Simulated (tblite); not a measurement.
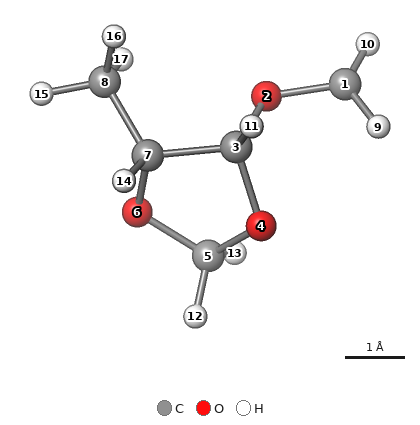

The starting structure (ball-and-stick view, seen on its broad side; atoms are numbered from 1 in the order of the input). Bond lengths as drawn: C–C 1.51 to 1.53 Å, C–H 1.08 to 1.10 Å and C–O 1.37 to 1.44 Å.

**Geometry relaxation, with input and output: C5H9O3 (part 1 of 2)**

System: C5H9O3, multiplicity 2.
Method: GFN2-xTB geometry optimisation, gas phase (tblite 0.8.0).

It belongs to a series of runs on one base structure; here: H removed from sp3 C.

Input
```
{"job": {"kind": "relax", "xc": "GFN2-xTB", "basis": "xTB"}, "charge": 0, "multiplicity": 2}
C      2.465600    -0.701300     0.472400
O      1.095400    -0.750800     0.405100
C      0.546300     0.202700    -0.485500
O      0.675200     1.548900    -0.006100
C     -0.437000     1.693400     0.893700
O     -1.477300     0.763800     0.559100
C     -0.975900     0.063900    -0.589900
C     -1.496400    -1.355800    -0.588800
H      2.950500     0.208200     0.166200
H      2.885300    -1.447000     1.123300
H      1.002700     0.107000    -1.477700
H     -0.826400     2.711900     0.807300
H     -0.115600     1.520400     1.926700
H     -1.340800     0.602300    -1.468600
H     -2.598000    -1.348900    -0.674700
H     -1.093100    -1.930100    -1.418000
H     -1.267500    -1.876600     0.345600
```

The first line tells a small driver script what to run in tblite; the rest is the geometry in Å.

Machine: 1 CPU thread, shared host.

Launch command:
```bash
OMP_NUM_THREADS=1 python <driver script> task.json out
```

Log
```
step      E/eV     max force
  0    -745.84198    1.676
  1    -745.93330    0.667
  2    -745.95881    0.349
  3    -745.96705    0.300
  4    -745.97883    0.205
  5    -745.98292    0.193
  6    -745.98643    0.127
  7    -745.98850    0.118
  8    -745.99094    0.142
  9    -745.99338    0.144
 10    -745.99601    0.133
 11    -745.99846    0.131
 12    -746.00071    0.130
 13    -746.00275    0.134
 14    -746.00458    0.098
 15    -746.00622    0.097
 16    -746.00770    0.086
 17    -746.00899    0.086
 18    -746.00995    0.065
 19    -746.01060    0.065
 20    -746.01108    0.060
 21    -746.01155    0.058
 22    -746.01194    0.051
 23    -746.01218    0.040
 24    -746.01234    0.037
 25    -746.01249    0.032
 26    -746.01266    0.039
 27    -746.01282    0.030
 28    -746.01295    0.027
 29    -746.01307    0.026
 30    -746.01324    0.040
 31    -746.01347    0.045
 32    -746.01372    0.037
 33    -746.01396    0.044
 34    -746.01420    0.050
 35    -746.01451    0.052
 36    -746.01490    0.065
 37    -746.01535    0.056
 38    -746.01581    0.045
 39    -746.01628    0.064
 40    -746.01676    0.067
 41    -746.01719    0.054
 42    -746.01757    0.052
 43    -746.01794    0.046
 44    -746.01835    0.050
 45    -746.01876    0.054
 46    -746.01917    0.050
 47    -746.01963    0.061
 48    -746.02018    0.066
 49    -746.02076    0.062
 50    -746.02110    0.111
 51    -746.02175    0.051
 52    -746.02230    0.063
 53    -746.02327    0.078
 54    -746.02420    0.080
 55    -746.02516    0.082
 56    -746.02644    0.080
 57    -746.02774    0.083
 58    -746.02901    0.089
 59    -746.02991    0.142
 60    -746.03107    0.094
 61    -746.03217    0.080
 62    -746.03444    0.077
 63    -746.03523    0.068
 64    -746.03618    0.075
 65    -746.03667    0.079
 66    -746.03728    0.067
 67    -746.03813    0.051
 68    -746.03893    0.057
 69    -746.03941    0.057
 70    -746.03981    0.048
 71    -746.04019    0.046
 72    -746.04064    0.044
 73    -746.04108    0.055
 74    -746.04148    0.048
 75    -746.04180    0.044
 76    -746.04207    0.044
 77    -746.04236    0.045
 78    -746.04272    0.042
 79    -746.04313    0.042
 80    -746.04358    0.045
 81    -746.04409    0.057
 82    -746.04453    0.057
 83    -746.04493    0.058
 84    -746.04533    0.046
 85    -746.04585    0.056
 86    -746.04651    0.066
 87    -746.04725    0.068
 88    -746.04782    0.075
 89    -746.04840    0.067
 90    -746.04891    0.062
 91    -746.04965    0.059
 92    -746.05006    0.062
 93    -746.05046    0.041
 94    -746.05067    0.037
 95    -746.05082    0.022
 96    -746.05091    0.016
 97    -746.05096    0.022
 98    -746.05100    0.018
 99    -746.05106    0.015
100    -746.05111    0.016
101    -746.05116    0.017
102    -746.05121    0.020
103    -746.05127    0.020
104    -746.05136    0.019
105    -746.05147    0.026
106    -746.05159    0.031
107    -746.05171    0.035
108    -746.05186    0.040
109    -746.05204    0.041
110    -746.05228    0.040
111    -746.05255    0.036
112    -746.05279    0.030
113    -746.05297    0.031
114    -746.05311    0.024
115    -746.05320    0.021
116    -746.05326    0.021
117    -746.05328    0.015
118    -746.05329    0.007
```

Trajectory as extended XYZ (Å, eV, eV/Å), 13 of the 119 frames kept, from step=0 to step=118
```
17
Properties=species:S:1:pos:R:3:forces:R:3 step=0 energy=-745.84198
C     2.4656   -0.7013    0.4724   -0.2360  -0.1210   0.0460
O     1.0954   -0.7508    0.4051   -0.0370   0.5850  -0.5440
C     0.5463    0.2027   -0.4855   -0.1150   0.4370   0.4080
O     0.6752    1.5489   -0.0061   -1.0300  -1.1560   0.3370
C    -0.4370    1.6934    0.8937   -0.1090  -0.1280  -0.3420
O    -1.4773    0.7638    0.5591    1.5820   0.4490  -0.3220
C    -0.9759    0.0639   -0.5899   -0.6540  -0.3570   0.7050
C    -1.4964   -1.3558   -0.5888   -0.7670  -0.5210   0.1720
H     2.9505    0.2082    0.1662    0.0820  -0.1520   0.1030
H     2.8853   -1.4470    1.1233   -0.0220   0.2360  -0.0840
H     1.0027    0.1070   -1.4777    0.2590   0.2390   0.1030
H    -0.8264    2.7119    0.8073    0.1020   0.1140  -0.1090
H    -0.1156    1.5204    1.9267    0.0170  -0.1410   0.0630
H    -1.3408    0.6023   -1.4686    0.1750   0.0400  -0.3100
H    -2.5980   -1.3489   -0.6747    0.5070   0.1080  -0.0270
H    -1.0931   -1.9301   -1.4180    0.0780   0.1060  -0.0210
H    -1.2675   -1.8766    0.3456    0.1680   0.2610  -0.1770
17
Properties=species:S:1:pos:R:3:forces:R:3 step=10 energy=-745.99601
C     2.4482   -0.7076    0.4523    0.0060  -0.0350  -0.0100
O     1.0867   -0.7550    0.3490   -0.0070   0.0050  -0.0790
C     0.5329    0.2133   -0.4917   -0.0770  -0.0440  -0.0880
O     0.6509    1.5082    0.0243    0.0890  -0.0280   0.0290
C    -0.4356    1.6854    0.8980    0.0600   0.0800   0.0240
O    -1.4406    0.7713    0.5556    0.0060   0.0220  -0.0200
C    -0.9983    0.0468   -0.5794   -0.0150  -0.0160  -0.0620
C    -1.5222   -1.3744   -0.5710    0.0330  -0.0500   0.0020
H     2.9630    0.1929    0.1759   -0.0020  -0.0100   0.0090
H     2.8496   -1.4196    1.1415    0.0090   0.0010   0.0530
H     1.0404    0.2059   -1.4668   -0.0250  -0.0010  -0.0110
H    -0.7762    2.7199    0.7781   -0.0900   0.0950   0.0240
H    -0.1259    1.5156    1.9399   -0.0540  -0.0420   0.0670
H    -1.3309    0.5642   -1.4950   -0.0080   0.0290   0.0000
H    -2.6041   -1.3712   -0.6626   -0.0050   0.0580   0.0290
H    -1.0968   -1.9141   -1.4108    0.0270  -0.0480  -0.0280
H    -1.2479   -1.8697    0.3528    0.0530  -0.0160   0.0610
17
Properties=species:S:1:pos:R:3:forces:R:3 step=20 energy=-746.01108
C     2.4433   -0.7369    0.4304    0.0110   0.0060   0.0050
O     1.0893   -0.7979    0.2556    0.0040  -0.0130   0.0380
C     0.5347    0.2241   -0.5181    0.0190  -0.0090   0.0130
O     0.6787    1.4864    0.0719    0.0100  -0.0040  -0.0100
C    -0.4357    1.6868    0.9066   -0.0010  -0.0030   0.0040
O    -1.4440    0.7914    0.5278   -0.0160   0.0030   0.0020
C    -0.9943    0.0546   -0.5981   -0.0220   0.0080  -0.0030
C    -1.5015   -1.3745   -0.5541   -0.0050  -0.0240  -0.0010
H     2.9568    0.1736    0.1848   -0.0030   0.0200  -0.0160
H     2.8052   -1.3975    1.1922   -0.0230  -0.0240  -0.0010
H     1.0303    0.2673   -1.4983   -0.0050   0.0060  -0.0240
H    -0.7622    2.7294    0.7829   -0.0130   0.0060  -0.0220
H    -0.1772    1.5107    1.9624    0.0070  -0.0390   0.0210
H    -1.3470    0.5513   -1.5157    0.0080   0.0290  -0.0380
H    -2.5854   -1.3665   -0.6156   -0.0140  -0.0050   0.0290
H    -1.0984   -1.9325   -1.3933    0.0200   0.0080  -0.0380
H    -1.1995   -1.8577    0.3688    0.0260   0.0360   0.0400
17
Properties=species:S:1:pos:R:3:forces:R:3 step=30 energy=-746.01324
C     2.4373   -0.7389    0.4322    0.0030   0.0000  -0.0050
O     1.0843   -0.8004    0.2491   -0.0010  -0.0240   0.0250
C     0.5334    0.2256   -0.5220    0.0200  -0.0020   0.0180
O     0.6814    1.4825    0.0770   -0.0340   0.0190  -0.0090
C    -0.4372    1.6823    0.9066   -0.0170   0.0030   0.0070
O    -1.4504    0.7982    0.5139   -0.0040   0.0220  -0.0050
C    -0.9965    0.0605   -0.6086    0.0000   0.0040   0.0060
C    -1.4952   -1.3708   -0.5499    0.0010  -0.0110   0.0020
H     2.9526    0.1699    0.1839    0.0000   0.0050  -0.0010
H     2.7927   -1.4032    1.1940   -0.0090  -0.0090  -0.0040
H     1.0297    0.2724   -1.5016    0.0090   0.0030  -0.0220
H    -0.7601    2.7267    0.7861    0.0160   0.0040   0.0160
H    -0.1878    1.4908    1.9628    0.0090   0.0010  -0.0020
H    -1.3422    0.5571   -1.5295   -0.0140  -0.0080  -0.0210
H    -2.5804   -1.3776   -0.5881    0.0020   0.0200   0.0030
H    -1.0983   -1.9293   -1.3920    0.0030  -0.0130  -0.0090
H    -1.1701   -1.8337    0.3762    0.0150  -0.0130   0.0010
17
Properties=species:S:1:pos:R:3:forces:R:3 step=39 energy=-746.01628
C     2.4204   -0.7461    0.4337    0.0050   0.0090  -0.0010
O     1.0653   -0.7822    0.2661    0.0030  -0.0060   0.0010
C     0.5296    0.2383   -0.5230    0.0270   0.0280   0.0020
O     0.6683    1.5017    0.0637   -0.0090   0.0250   0.0220
C    -0.4432    1.6846    0.9028   -0.0210  -0.0100   0.0040
O    -1.4757    0.8452    0.4576   -0.0040   0.0190   0.0050
C    -0.9972    0.0672   -0.6301   -0.0130   0.0200   0.0160
C    -1.4761   -1.3695   -0.5373   -0.0180  -0.0080   0.0290
H     2.9434    0.1595    0.1907    0.0330  -0.0030   0.0090
H     2.7708   -1.4304    1.1795    0.0110   0.0070   0.0030
H     1.0440    0.2808   -1.4919    0.0120  -0.0230  -0.0590
H    -0.7427    2.7403    0.8385   -0.0010  -0.0320   0.0060
H    -0.1961    1.4347    1.9491   -0.0080  -0.0200  -0.0260
H    -1.3427    0.5269   -1.5686    0.0230   0.0100  -0.0340
H    -2.5610   -1.3843   -0.5252   -0.0240   0.0000  -0.0090
H    -1.1113   -1.9337   -1.3911   -0.0090   0.0190   0.0020
H    -1.1027   -1.8206    0.3755   -0.0080  -0.0320   0.0300
17
Properties=species:S:1:pos:R:3:forces:R:3 step=49 energy=-746.02076
C     2.4249   -0.7458    0.4359   -0.0150   0.0140  -0.0070
O     1.0700   -0.7581    0.2610   -0.0270  -0.0330   0.0360
C     0.5316    0.2568   -0.5331    0.0360   0.0150   0.0290
O     0.6542    1.5236    0.0507   -0.0110   0.0190   0.0580
C    -0.4551    1.6762    0.8969   -0.0100   0.0000   0.0080
O    -1.5076    0.9111    0.3739    0.0010  -0.0060   0.0140
C    -0.9973    0.0728   -0.6528    0.0310   0.0150  -0.0060
C    -1.4717   -1.3627   -0.5087    0.0000  -0.0040  -0.0050
H     2.9760    0.1462    0.2058   -0.0110   0.0160  -0.0120
H     2.7532   -1.4452    1.1784    0.0150   0.0150  -0.0060
H     1.0497    0.2980   -1.5003    0.0130  -0.0030  -0.0420
H    -0.7306    2.7378    0.9143    0.0150  -0.0110  -0.0020
H    -0.2236    1.3384    1.9231    0.0200  -0.0290  -0.0310
H    -1.3215    0.4853   -1.6197   -0.0250  -0.0120  -0.0360
H    -2.5553   -1.3803   -0.4542   -0.0240   0.0270  -0.0280
H    -1.1389   -1.9305   -1.3722   -0.0160  -0.0470  -0.0040
H    -1.0651   -1.8117    0.3912    0.0090   0.0240   0.0330
17
Properties=species:S:1:pos:R:3:forces:R:3 step=59 energy=-746.02991
C     2.4360   -0.7235    0.4385   -0.0140   0.0120  -0.0320
O     1.0845   -0.7436    0.2332   -0.0220  -0.0720  -0.0120
C     0.5490    0.2787   -0.5554    0.0180  -0.0090   0.0260
O     0.6543    1.5296    0.0653   -0.0500   0.0110   0.0720
C    -0.4699    1.6246    0.8967   -0.0980   0.0270   0.0170
O    -1.5313    0.9968    0.2285    0.1380   0.0090   0.0120
C    -0.9819    0.0792   -0.7134    0.0040   0.0150   0.0060
C    -1.4792   -1.3373   -0.4642   -0.0140   0.0090  -0.0080
H     2.9988    0.1575    0.1957   -0.0420   0.0290  -0.0180
H     2.7599   -1.4155    1.1902   -0.0270   0.0150  -0.0190
H     1.0834    0.3532   -1.5117    0.0250  -0.0500  -0.0270
H    -0.7087    2.6836    1.0422    0.0290  -0.0460   0.0400
H    -0.2831    1.1363    1.8758   -0.0100   0.0390  -0.1360
H    -1.2925    0.4160   -1.7135    0.0390  -0.0170   0.0240
H    -2.5624   -1.3053   -0.3894   -0.0050  -0.0160   0.0390
H    -1.2035   -1.9913   -1.2868    0.0750   0.0500   0.0050
H    -1.0605   -1.7270    0.4583   -0.0440  -0.0060   0.0100
```

The GFN2-xTB geometry optimisation behind this (17 atoms in its input) took 0.52 s (wall time) on one thread of Arm Neoverse V2, with a peak memory of 0.18 GiB. The machine was shared with other jobs.
